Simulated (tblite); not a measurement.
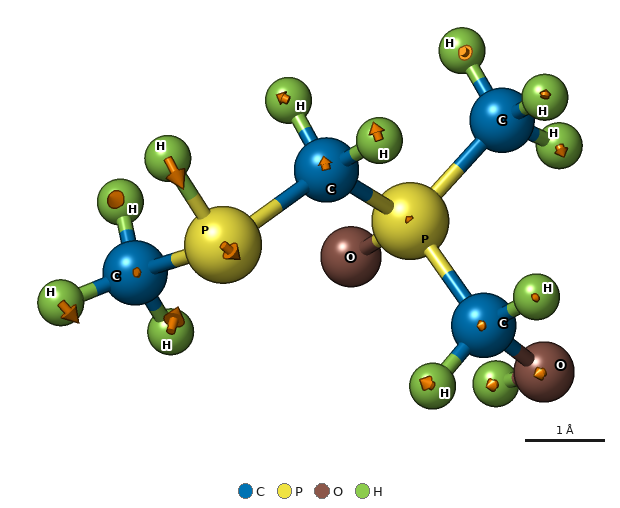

A relaxation of C$_{4}$H$_{12}$O$_{2}$P$_{2}$. The starting structure is drawn; orange arrows show the displacements, at their true length. The two geometries are superimposed by the best rigid fit.

A ball-and-stick model, seen at a tilt.

Method: tblite, GFN2-xTB geometry optimisation, gas phase. 

> Atoms of which element are displaced furthest, and by how much?

Hydrogen: up to 0.47 Å, against 0.34 Å for phosphorus.

> Describe the change and its energy.

The atom that moves furthest after the best rigid fit is an H atom (0.47 Å). Largest moves by element: H 0.47 Å, P 0.34 Å, C 0.19 Å, O 0.18 Å. Near-neighbour distances that change, for instance: C–P 1.786 → 1.852 Å, C–P 1.778 → 1.830 Å, O–P 1.513 → 1.471 Å, C–P 1.809 → 1.840 Å. Bond angles that change, for instance: P–C–P 126.0° → 108.3°, P–C–H 107.1° → 111.7°, P–C–H 111.6° → 107.2°. After 84 geometry steps the energy has fallen by 0.372 eV. The run took 0.71 s on 1 thread of Arm Neoverse V1, with other jobs on the host.
